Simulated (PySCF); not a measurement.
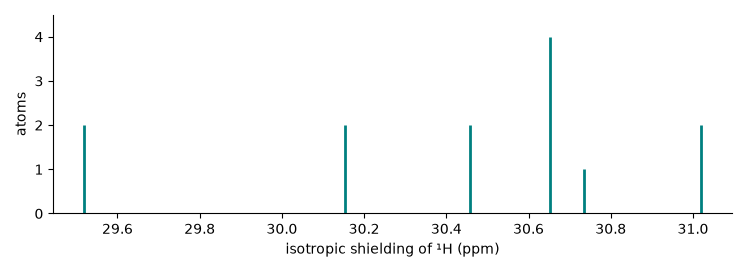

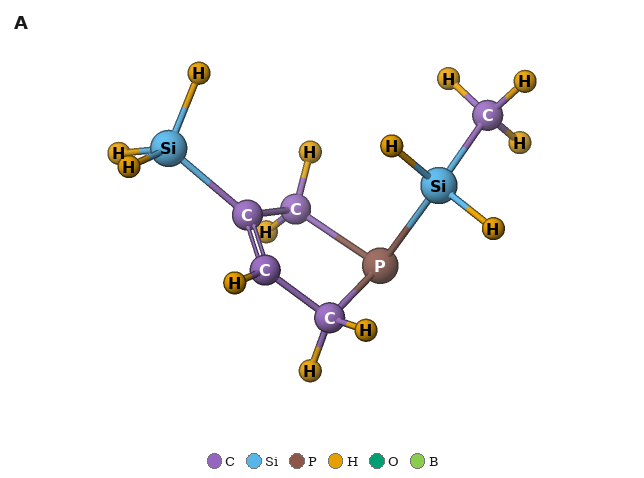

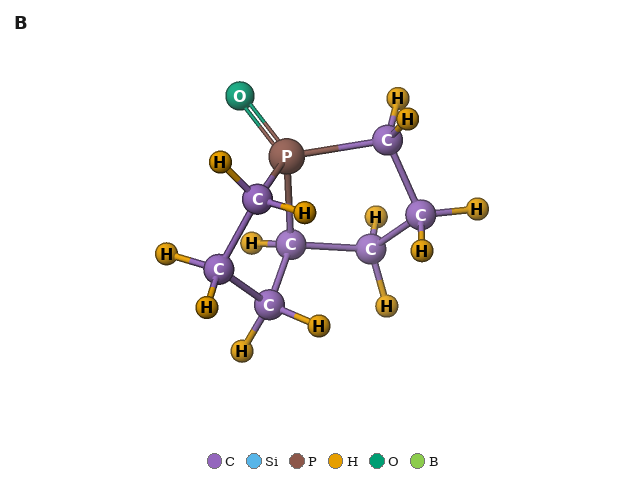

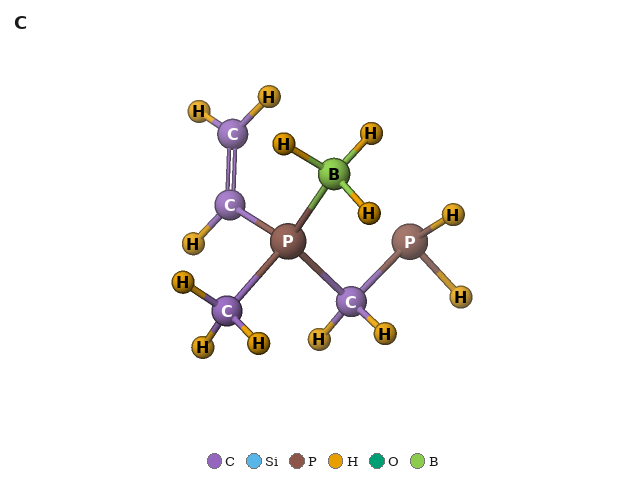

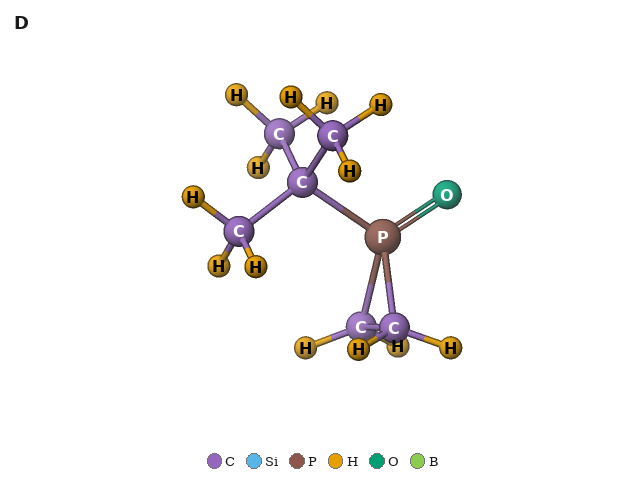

The sticks are computed shieldings of one of the molecules, for one fixed geometry (GFN2-xTB) with near-equal lines merged to their mean. Low shielding means a high chemical shift. Method: GIAO PBE0/pcSseg-1 NMR shielding, non-relativistic, gas phase (PySCF 2.14.0).

Match the spectrum to a structure.

D, `CC(C)(C)P1(=O)CC1`. Its 13 H atoms give lines at 29.52 (2 atoms), 30.15 (2 atoms), 30.46 (2 atoms), 30.65 (4 atoms), 30.74, 31.02 (2 atoms) ppm.

The geometry is semi-empirical. Around B, P, Si such bond lengths and angles can be off by a tenth of an ångström or more and by several degrees, and values that hang on the shape move with them.

Cost: 4 timed runs behind this (PBE0/pcSseg-1 NMR shielding; inputs of 20 to 22 atoms) took 40 to 61 s of wall time each, on one thread of Arm Neoverse V1 or Arm Neoverse V2. The hosts were shared with other jobs, which can slow a run.
